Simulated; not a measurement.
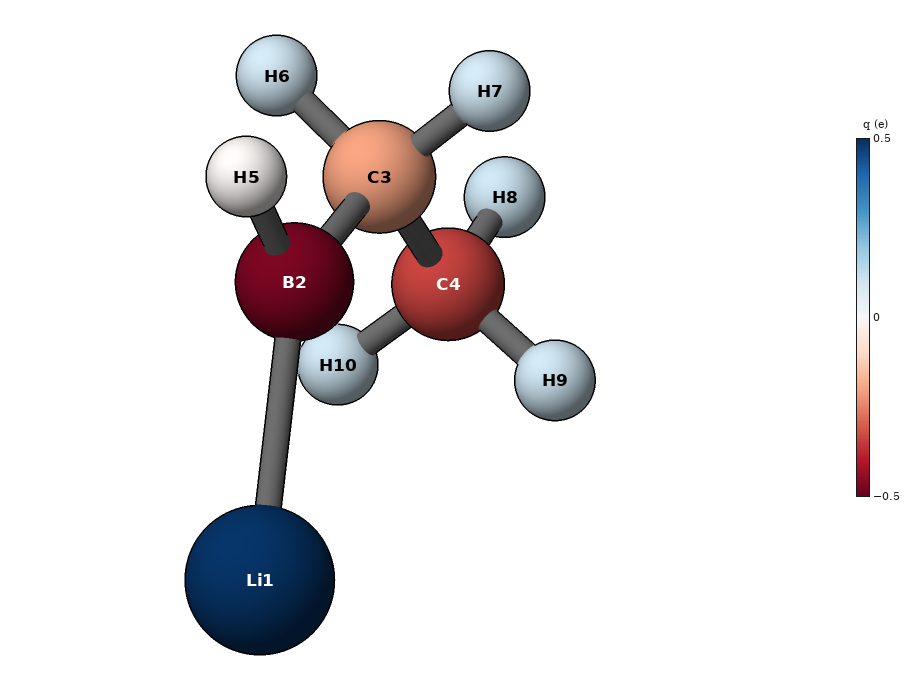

Atoms are coloured by their Mulliken charges. The geometry was computed by an optimisation with PBE0-D4/def2-TZVP. No frequency run is at hand to confirm it as a minimum. Method: RKS PBE0-D4/def2-TZVP.

Give the Mulliken charges atom by atom.

```
atom  value (e)
 Li1       0.49
  B2      −0.47
  C3      −0.21
  C4      −0.34
  H5      −0.01
  H6       0.10
  H7       0.10
  H8       0.11
  H9       0.11
 H10       0.11
```

Mulliken values depend strongly on the basis set and can even reverse the polarity of a bond.

Timing: the PBE0-D4/def2-TZVP relaxation behind this (10 atoms in its input) took 36 s (wall time) on 2 threads of Arm Neoverse V1. The host was shared with other jobs. The program was a development build.
